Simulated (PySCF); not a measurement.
**H₁₀N₂Si₃ (SMILES [SiH3]N[SiH2]N[SiH3]): density, localisation and related maps**

The calculation's input:

```
{"job": {"kind": "nmr", "xc": "PBE0", "basis": "pcSseg-1"}, "charge": 0, "multiplicity": 1}
Si     2.968625     0.443674     0.036843
N      1.407713    -0.299627     0.240846
Si    -0.129318     0.427770     0.599628
N     -1.325968     0.027233    -0.594919
Si    -2.896142    -0.697681    -0.395990
H      3.603790     0.018240    -1.250550
H      3.927296     0.096044     1.133310
H      2.764614     1.921319     0.024103
H      1.395015    -1.314893     0.168888
H      0.154918     1.891928     0.669384
H     -0.710088    -0.051407     1.889063
H     -1.086122     0.292576    -1.548058
H     -3.061948    -1.880030    -1.299584
H     -4.017306     0.246648    -0.702498
H     -3.010724    -1.139142     1.024250
```

Command:

```sh
OMP_NUM_THREADS=1 python probes_run.py task.json out
```

Geometry: PBE0-D3(BJ)/def2-SVP.

All numbers below come from PBE0/pcSseg-1, SCF density, gas phase, non-relativistic (PySCF).

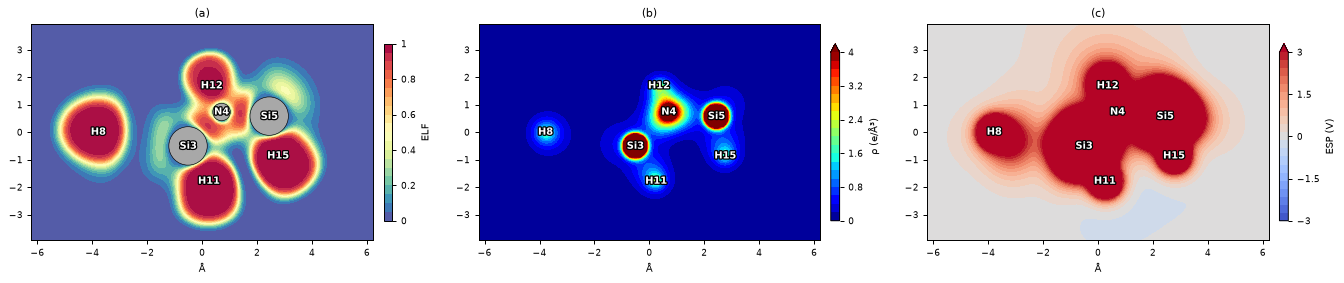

Figure 1. (a) ELF; (b) total electron density; (c) molecular electrostatic potential on the plane of atoms Si5, N4 and H12. Grey discs cover the atomic cores in the ELF map.

Question: What does the map show?

Answer: Atoms in the plane: Si, N and H. Si–N (1.74 Å): the density is about 1 e/Å³ at the midpoint; the ELF peaks at about 0.90 between the atoms: a polar covalent bond. N–H (1.02 Å): ρ at the midpoint is about 2.7 e/Å³; the ELF climbs to about 1 towards the hydrogen, as it does in any bond to H (a covalent bond by its length). Si–H (1.49 Å): ρ is about 0.78 e/Å³ halfway; the ELF climbs to about 1 towards the hydrogen. The potential has no marked negative region in this plane.

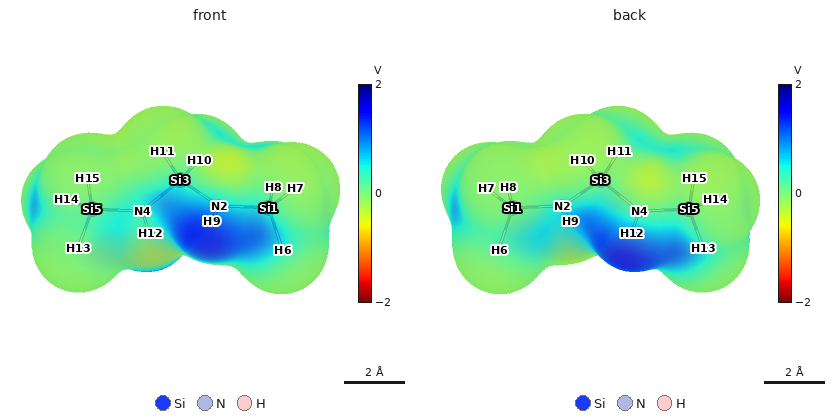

Figure 2. The molecular electrostatic potential painted on the density surface at 0.001 e/bohr³, seen from the front and from behind; the colour scale runs from red (negative) to blue (positive).

Question: Where is the surface potential most negative and most positive?

Answer: The most negative region (about −0.3 V) lies over N2 and N4, the most positive (about +1.5 V) over H9 and H12.

Question: How polar is the molecule by this calculation?

Answer: Its dipole moment is 1.02 D.

Cost: the PBE0/pcSseg-1 NMR shielding run behind this (15 atoms in its input) took 39 s (wall time) on one thread of Arm Neoverse N1, with a peak memory of 0.93 GiB. The host was shared with other jobs.
